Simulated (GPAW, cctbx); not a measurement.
## Bonding in ZnGeAs2 as X-rays see it

Question: by how much does bonding change the X-ray structure factors of ZnGeAs2, how firmly does DFT give the change, and what does a routine refinement make of it?

The structure was built from the chalcopyrite structure type, with a starting volume within about 10 % of a database entry's, and then relaxed; it need not be the stable form. All numbers below are calculated.

### 1. Find the equilibrium geometry

The density hangs on the geometry, so cell and atoms are relaxed first, with the symmetry held. The cutoff is set higher than for the density because stress converges slowly with plane waves.

Settings: GPAW 26.7.0, PBE, 570 eV, 3×3×3 k-points, Fermi–Dirac width 0.05 eV, BFGS to 0.03 eV/Å.

```text
cell
1.0
     5.462291689    0.000000000    0.000000000
     0.000000000    5.462291689    0.000000000
    -2.731145844   -2.731145844    5.380357313
As Zn Ge
4 2 2
Direct
0.625000000 0.130000000 0.750000000
0.125000000 0.620000000 0.750000000
0.380000000 0.375000000 0.250000000
0.870000000 0.875000000 0.250000000
0.000000000 0.000000000 0.000000000
0.250000000 0.750000000 0.500000000
0.500000000 0.500000000 0.000000000
0.750000000 0.250000000 0.500000000
```

```console
$ OMP_NUM_THREADS=1 mpirun -n 4 gpaw python run.py > gpaw.log
```

```text
BFGS:    0      -30.260102        1.784891
BFGS:    1      -30.407905        1.644158
BFGS:    2      -30.991402        0.926425
BFGS:    3      -31.208766        0.551278
...
BFGS:    6      -31.316163        0.251115
BFGS:    7      -31.328397        0.049368
BFGS:    8      -31.329562        0.014918
cell  5.7655 5.7655 6.9909  114.35 114.35 90.00
volume 188.779 A^3, largest force 0.002 eV/A, largest stress 0.10 GPa
```

The cell moved far, while the k-mesh and basis were chosen for the start, so the final shape may be somewhat biased.

After 8 steps the volume has changed by +17.6 % and the energy by -1.069 eV; the largest stress left is 0.10 GPa. It took 91 s on 4 cores of Arm Neoverse V1 (shared host), peak memory 1.1 GiB.

Relaxed structure: I-42d (no. 122), a = 5.7655 Å, b = 5.7655 Å, c = 11.3583 Å, α = 90.00°, β = 90.00°, γ = 90.00°.

| atom | mult. | x | y | z |
| --- | --- | --- | --- | --- |
| As1 | 8 | 0.7498 | 1/4 | 1/8 |
| Ge1 | 4 | 1/2 | 0 | 1/4 |
| Zn1 | 4 | 0 | 1/2 | 1/4 |

### 2. The all-electron density

X-rays see the whole electron density, so the PAW density is rebuilt with its core regions. Subtracting spherical free atoms from the same code cancels the cores and leaves the deformation density Δρ, the part due to bonding.

Settings: PBE, 450 eV, 4×4×4 k-points, Fermi–Dirac width 0.05 eV; primitive cell of 8 atoms.

```console
$ OMP_NUM_THREADS=1 mpirun -n 4 gpaw python run.py > gpaw.log
```

```text
|iter:   1|       0s |  -31.834749 | +0.32 |       |
|iter:   2|       2s |  -31.741627 | -1.98 | -1.11 |
|iter:   3|       3s |  -31.396382 | -1.79 | -1.15 |
...
|iter:   7|      10s |  -31.369300c| -4.94 | -3.34 |
|iter:   8|      12s |  -31.369306c| -5.45 | -3.84 |
|iter:   9|      14s |  -31.369306c| -7.56c| -4.78c|
```

```text
gpts.py:43: UserWarning: Initial realspace grid (30,30,35) inconsistent with symmetries.
gpts.py:43: UserWarning: Initial realspace grid (30,30,35) inconsistent with symmetries.
gpts.py:43: UserWarning: Initial realspace grid (30,30,35) inconsistent with symmetries.
gpts.py:43: UserWarning: Initial realspace grid (30,30,35) inconsistent with symmetries.
gpts.py:70: UserWarning: Using symmetrized grid: (35,35,35).
gpts.py:70: UserWarning: Using symmetrized grid: (35,35,35).
gpts.py:70: UserWarning: Using symmetrized grid: (35,35,35).
gpts.py:70: UserWarning: Using symmetrized grid: (35,35,35).
grid (70, 70, 70)  electrons 256.000  moved by bonding 1.765 e
deformation density beyond 0.5 A of the nuclei: max 0.133, min -0.075 e/A^3
atom        x       y       z   Voronoi charge  moment
As1    0.8748  0.3750  0.2500     -0.122       0.00
As2    0.3752  0.8750  0.2500     -0.122       0.00
As3    0.1250  0.1252  0.7500     -0.122       0.00
As4    0.6250  0.6248  0.7500     -0.122       0.00
Ge5    0.7500  0.2500  0.5000      0.085       0.00
Ge6    0.5000  0.5000  0.0000      0.085       0.00
Zn7    0.2500  0.7500  0.5000      0.158       0.00
Zn8    0.0000  0.0000  0.0000      0.159       0.00
mean inner potential of superposed free atoms 14.131 V
total magnetic moment 0.000 muB
```

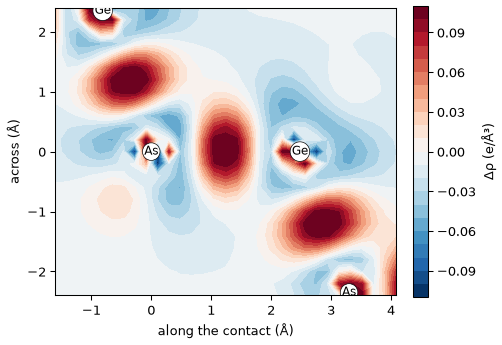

Deformation density in a plane through the shortest contact of the As atom at the origin; red gains electrons, blue loses them.

As gains most (-0.12 e) and Zn loses most (+0.16 e), as electronegativity suggests. Such charges fall far short of formal ones, since overlapping free atoms already put density on their neighbours. Along the shortest contact from the As atom at the map's origin, As–Ge at 2.48 Å, Δρ is +0.13 e/Å³ at the midpoint: a bond charge, the mark of covalency. At the midpoints of other shortest contacts it is +0.10 (As–Zn, 2.48 Å) e/Å³. Point values carry grid noise of about 0.01 e/Å³. The run needed 9 iterations, 23 s.

### 3. From the density to structure factors

The Fourier components of Δρ, added to those of the free atoms, give the static X-ray structure factors; the Mott–Bethe relation turns them into the Fourier components V of the potential that fast electrons feel.

```text
static structure factors of the conventional cell: F in electrons, V (Mott-Bethe) in volts
   h  k  l      d  |F| table  |F| free   |F| DFT   change   |V| free  |V| DFT  change %
   1  0  1  5.1411     4.743     4.685     4.811    0.126     0.360    0.319    -11.3
   1  1  2  3.3118   311.373   311.538   312.470    0.932     6.750    6.624     -1.9
   1  0  3  3.1647     3.692     3.813     3.850    0.037     0.206    0.202     -2.2
   2  0  0  2.8828    11.146    11.391    12.166    0.774     0.465    0.387    -16.8
   0  0  4  2.8396    11.064    11.328    12.024    0.696     0.457    0.389    -14.9
   2  0  2  2.5705     0.000     0.000     0.080    0.080     0.000    0.006        -
   2  1  1  2.5144     3.510     3.720     4.025    0.305     0.138    0.115    -16.4
   2  1  3  2.1311     3.782     4.008     4.212    0.204     0.100    0.089    -10.5
   1  0  5  2.1135     3.557     3.782     4.148    0.366     0.094    0.074    -21.2
   2  2  0  2.0384   382.919   382.059   381.200   -0.859     6.555    6.598      0.7
   2  0  4  2.0230   381.877   380.994   380.152   -0.842     6.509    6.550      0.6
   3  0  1  1.8949     3.472     3.680     3.853    0.173     0.067    0.059    -11.3
   3  1  0  1.8232     0.000     0.000     0.046    0.046     0.000    0.002        -
   3  1  2  1.7359   254.470   253.588   252.500   -1.088     3.974    4.014      1.0
```

The largest X-ray change among the ordinary reflections is -1.09 e on 312, 0.4 % of |F|. For electrons V goes as (Z − F)/g², so a change of F counts against Z − F, which is small at low angle and wherever the atoms' terms cancel: |V| of 200 moves by -16.8 % (0.47 to 0.39 V) against +6.8 % in |F|. 202 vanishes for spherical atoms and reaches 0.08 e through aspherical density alone. The last three rows still change by up to 1.09 e; the table stops while the angles are still low. The tabulated Hartree–Fock atoms differ from the free DFT atoms by up to 0.88 e, so the choice of reference atom matters too.

### 4. How cheap can the run be?

Cutoff and k-mesh: one is changed at a time, to find what the result needs.

| run | ΔF 112 (e) | ΔF 220 (e) | ΔF 204 (e) | q(As) (e) | moved (e) | time |
| --- | --- | --- | --- | --- | --- | --- |
| 450 eV 4×4×4 | +0.932 | -0.859 | -0.842 | -0.122 | 1.765 | 23 s |
| 250 eV 4×4×4 | +0.919 | -0.886 | -0.862 | -0.118 | 1.794 | 13 s |
| 350 eV 4×4×4 | +0.930 | -0.869 | -0.844 | -0.129 | 1.769 | 15 s |
| 750 eV 4×4×4 | +0.927 | -0.860 | -0.845 | -0.134 | 1.764 | 47 s |
| 450 eV 2×2×2 | +0.983 | -0.921 | -0.804 | -0.124 | 1.789 | 13 s |
| 450 eV 3×3×3 | +0.943 | -0.870 | -0.838 | -0.122 | 1.772 | 14 s |

Within 0.02 e of the base on all three: 450 eV 3×3×3, 350 eV 4×4×4 and 750 eV 4×4×4. The largest error, 0.062 e, comes with 450 eV 2×2×2. Times are from shared hosts.

### 5. What a spherical-atom refinement makes of it

Routine crystallography fits spherical atoms. To see the bias, intensities are simulated from tabulated atoms plus the DFT change ΔF, so that bonding alone can misfit (6070 reflections of the full sphere, merged to the counts below, to 0.5 Å, 1.5 % proportional noise plus counting noise, assumed isotropic U as listed, Δρ smeared by the mean U) and refined with cctbx over different ranges.

```
                    range  data      R1  GooF  U As1 (true 0.0044)  U Ge1 (true 0.0044)  U Zn1 (true 0.0045)  largest shift (Å)  Δρ max, min (e/Å³)
                 all data   798  0.0073  0.97               0.0044               0.0044               0.0045             0.0002         0.81, -0.80
 low resolution, d > 0.84   169  0.0061  1.02               0.0042               0.0042               0.0043             0.0002         0.21, -0.13
     high order, d < 0.75   563  0.0079  0.94               0.0044               0.0044               0.0045             0.0001         0.67, -0.62
occupancies free, d > 0.7   290  0.0065  1.00               0.0044               0.0043               0.0044             0.0002         0.37, -0.32
```

With all data GooF is 0.97, so at this noise the bonding hardly shows; the top residual peak lies 0.36 Å from As and 2.30 Å from Ge. No U is off by more than 3 s.u. at low resolution. With As1 held at 1 and the scale free, the other occupancies refine to Ge1 0.998(0.001) and Zn1 0.998(0.001), within three s.u. of full. Reflections that vanish for spherical atoms get no phase and drop out of the difference map, which therefore understates the bond peaks.

### 6. Answer

Bonding moves 1.76 e in the primitive cell of ZnGeAs2 and changes the ordinary structure factors of the conventional cell in the table above by at most 1.09 e (312, 0.4 %), and among reflections above 2 % of the strongest by up to 6.8 % (200); it gives 202, zero for spherical atoms, 0.08 e. The shortest bond, As–Ge, has Δρ = +0.13 e/Å³ at its midpoint, a covalent bond charge. Within 0.02 e of the base on all three: 450 eV 3×3×3, 350 eV 4×4×4 and 750 eV 4×4×4. The largest error, 0.062 e, comes with 450 eV 2×2×2. With all data GooF is 0.97, so at this noise the bonding hardly shows. Limits: static density, frozen cores, no spin–orbit coupling.

[Outputs are excerpts: Python notices, other lines and further rows are left out; steps that failed or that the build refused (PBEsol, TPSS) are not shown.]

[Logs are printed without paths, hosts, clocks, repeated set-up lines and the standing remarks that a program may print on its own settings, such as how far it seeks lower states.]
